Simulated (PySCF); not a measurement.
# CH7NO2Si2: the cost of one run

Computed with PySCF 2.14.0, with density-fitted response routines of our own, on a single molecule in the gas phase. Atoms are numbered from 0 throughout.

## (1) The molecule as given

13 atoms, charge 0, multiplicity 1; geometry from: GFN2-xTB. The atoms were then displaced at random by about 0.01 Å, so the start is not that level's minimum.

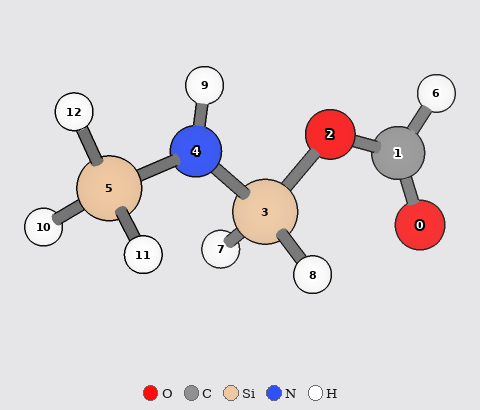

As it starts; oxygen red, carbon grey, silicon light orange, nitrogen blue, hydrogen white, atoms numbered.

## (2) Geometry optimisation at PBE0-D3(BJ)/def2-SVP

The job: settings as JSON, then the geometry in Å.

```
{"job": {"xc": "PBE0", "basis": "def2-SVP", "d3": "d3bj", "grid": 1, "shake": 0.01, "kind": "geom"}, "charge": 0, "multiplicity": 1}
O      3.382190    -0.690420    -0.219290
C      2.927860     0.245440     0.411920
O      1.654300     0.546800     0.559970
Si     0.504180    -0.368280    -0.150510
N     -0.914420     0.411990     0.476180
Si    -2.569530    -0.018140     0.210920
H      3.590090     0.960300     0.959690
H      0.619930    -0.238840    -1.599600
H      0.563030    -1.739410     0.344470
H     -0.746830     1.271350     1.000600
H     -2.889450     0.088010    -1.203230
H     -2.736230    -1.408220     0.648170
H     -3.379300     0.922550     1.007300
```

Command:

```
OMP_NUM_THREADS=1 python probes_run.py task.json out
```

This one command runs all jobs of the session in turn.

**Question.** How long does this first job take on 1 thread of Arm Neoverse V2, shared host, and how much memory does it need?

About 2.7 min, with a peak of 0.52 GiB.
